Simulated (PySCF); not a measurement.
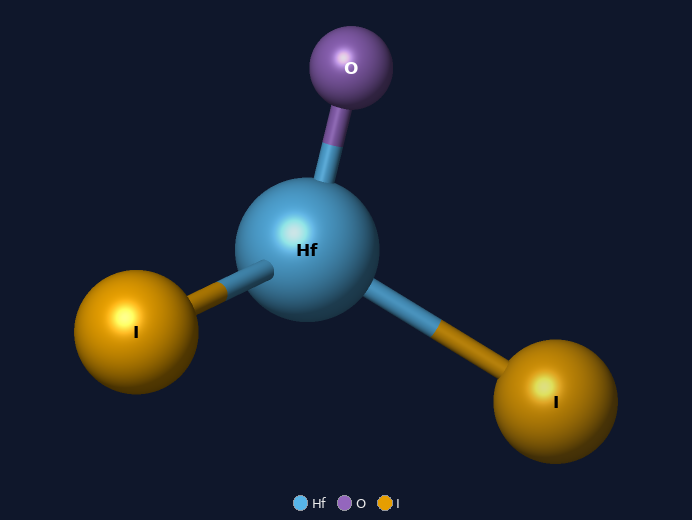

Ball-and-stick drawing of a structure. Every bond is drawn as one stick, whatever its order.

The species is neutral and a spin singlet.

Count the atoms of each element.

HfI2O, 4 atoms: 1 hafnium, 2 iodine and 1 oxygen.

How many atoms are distinct by symmetry?

3: 1 Hf, 1 O, 2 I.

Count the bonded pairs by element.

2 Hf–I, 1 Hf–O. Sticks follow a distance rule.

Give the symmetry (Schoenflies symbol).

Cs.

The parts below concern this one geometry. Atoms keep their numbers from picture to picture. Computed geometry: PBE/def2-SVP with core potentials optimisation.

Shape

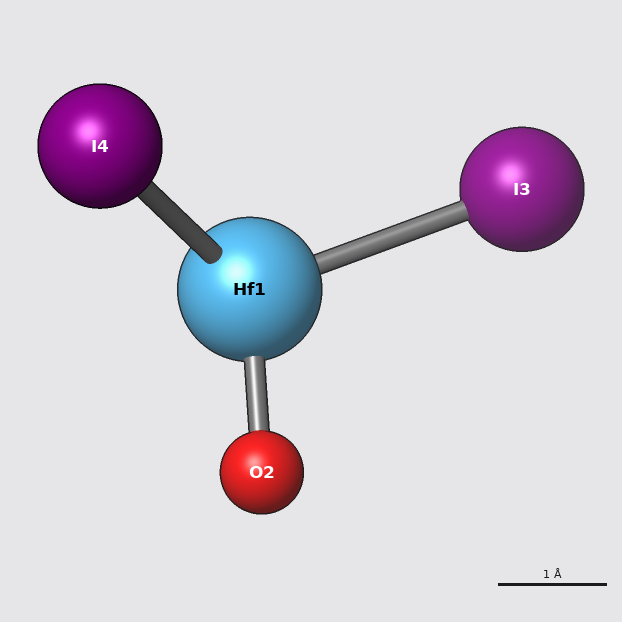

Numbered structure.

What are the angles O2–Hf1–I3, I3–Hf1–I4?

```
    angle  degrees
O2–Hf1–I3    108.4
I3–Hf1–I4    115.7
```

Electronic properties

Method: RKS-based PBE, Hf def2-SVP with ECP60, O def2-SVP, I def2-SVP with ECP28; scalar-relativistic core potentials; density fitting (PySCF 2.14.0).

Give the harmonic zero-point energy at this level.

9.5 kJ/mol.

What is the HOMO–LUMO gap?

2.42 eV.

Estimate the mean static polarisability.

101.1 bohr³.

What is the dipole moment?

4.18 D.

Charges

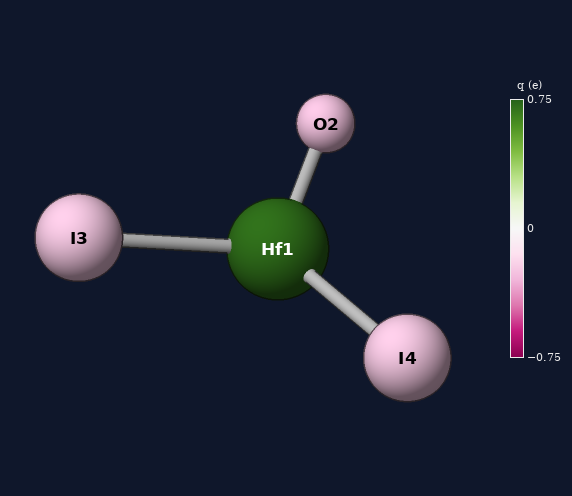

Atoms are coloured by their Mulliken charges. Method: RKS-based PBE, Hf def2-SVP with ECP60, O def2-SVP, I def2-SVP with ECP28; scalar-relativistic core potentials; density fitting (PySCF 2.14.0).

List the Mulliken charges.

| atom | value (e) |
| --- | --- |
| Hf1 | 0.71 |
| O2 | −0.25 |
| I3 | −0.23 |
| I4 | −0.23 |

Vibrations

Harmonic vibrations computed with RKS-based PBE, Hf def2-SVP with ECP60, O def2-SVP, I def2-SVP with ECP28; scalar-relativistic core potentials; density fitting (PySCF 2.14.0) at a stationary point of the same level.

How many vibrational modes are there, and where do they lie?

6 modes: 39, 90, 149, 177, 219, 911 cm⁻¹.

Mulliken values depend strongly on the basis set and can even reverse the polarity of a bond. The search tried a few shapes and spins; others may lie lower.

Time and hardware: the PySCF run behind this (4 atoms in its input) took 87 s on 4 threads (processor not recorded).
